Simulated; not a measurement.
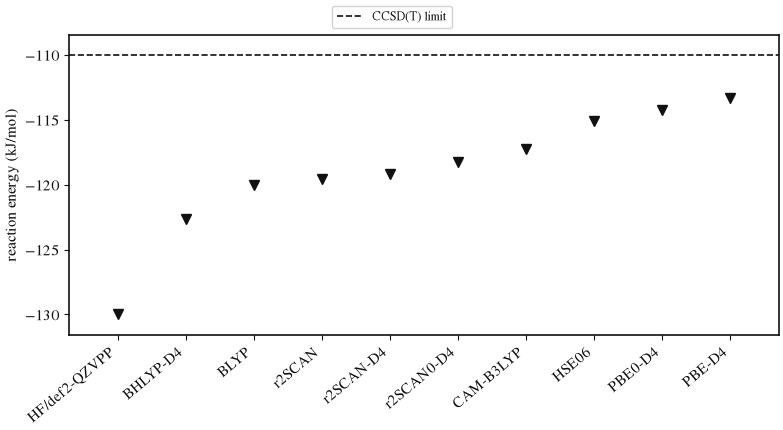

Electronic reaction energy of CH₆SeSn ([CH3][SnH2][SeH]) + HCl (Cl) → SnH₃SeCl ([Cl][SnH2][SeH]) + CH₄ (C) (SMILES in brackets) at several levels (functionals in def2-TZVPP unless a basis is named), isolated molecules at PBE0-D4 triple-zeta geometries, minima by their frequencies, no zero-point or thermal terms. The line is frozen-core CCSD(T) at the basis limit (MP2 extrapolated from triple and quadruple zeta, plus CCSD(T) less MP2 in a smaller set). No dispersion term is added to BLYP, r2SCAN, CAM-B3LYP and HSE06. Core potentials past Kr. The limit lies 6.0 kJ/mol from CCSD(T)/def2-TZVPP, so the line itself is uncertain by a part of that.

**What do zero-point energy and temperature add?**

Zero-point change 8.7 kJ/mol; at 298.15 K and 1 bar the CCSD(T) limit plus thermal terms gives an enthalpy of reaction of −102.4 and a free energy of −98.7 kJ/mol (harmonic PBE0-D4 modes, ideal gas).

**Give the values.**

```csv
level,kJ/mol,less CCSD(T) limit
HF/def2-QZVPP,−130.0,−19.9
BHLYP-D4,−122.6,−12.6
BLYP,−120.0,−10.0
r2SCAN,−119.6,−9.5
r2SCAN-D4,−119.2,−9.1
r2SCAN0-D4,−118.3,−8.2
CAM-B3LYP,−117.2,−7.2
HSE06,−115.1,−5.1
PBE0-D4,−114.2,−4.2
PBE-D4,−113.3,−3.3
CCSD(T) limit,−110.0,0.0
```

Known limits of this run: no scalar relativity up to krypton; outer-core shells are correlated without core-valence functions, which makes the correlated values less sure; spin-orbit coupling is left out, and with Sn it can shift these values.
